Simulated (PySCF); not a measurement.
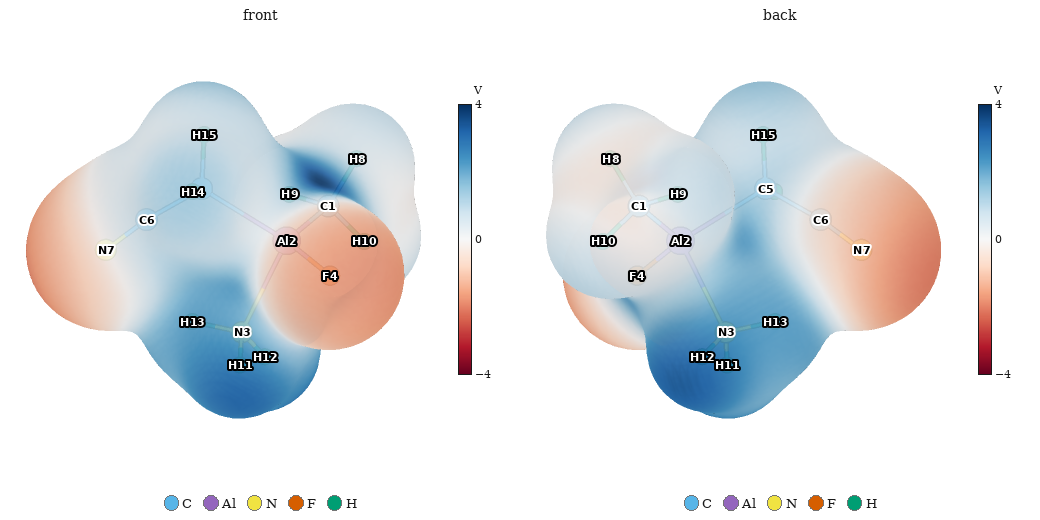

Figure 1: C₃H₈AlFN₂. The molecular electrostatic potential painted on the density surface at 0.004 e/bohr³, seen from the front and from behind; red is negative and blue positive.

Geometry: GFN2-xTB.

Level of theory: PBE0/pcSseg-1, SCF density, gas phase, non-relativistic (PySCF 2.14.0).

```xyz
15

C    -1.2616   -1.6765   -0.0352
Al   -0.4538   -0.0379    0.7376
N    -0.6882    1.3661   -0.7815
F    -1.1657    0.9113    1.9025
C     1.5959   -0.0579    0.8938
C     2.0534    0.3980   -0.3645
N     2.3036    0.8093   -1.4114
H    -1.2646   -2.5094    0.6724
H    -0.7017   -2.0241   -0.9069
H    -2.2999   -1.5565   -0.3558
H    -0.7542    2.2975   -0.3745
H    -1.4956    1.2300   -1.3844
H     0.1560    1.3368   -1.3585
H     1.9980    0.5910    1.6783
H     1.9738   -1.0698    1.0661
```

Question: Which sites attract a positive test charge, and which a negative one?

Answer: A positive charge is drawn to the negative regions and a negative charge to the positive ones. The most negative region (about −2.0 V) lies over N7, the most positive (about +3.4 V) over Al2 and H12. N7 is a likely acceptor of a hydrogen bond.

Question: What dipole moment does the calculation give?

Answer: Its dipole moment is 2.31 D.

Timing: the PBE0/pcSseg-1 NMR shielding run behind this (15 atoms in its input) took 47 s on one thread of Arm Neoverse N1, with a peak memory of 0.75 GiB. The host was shared with other jobs.
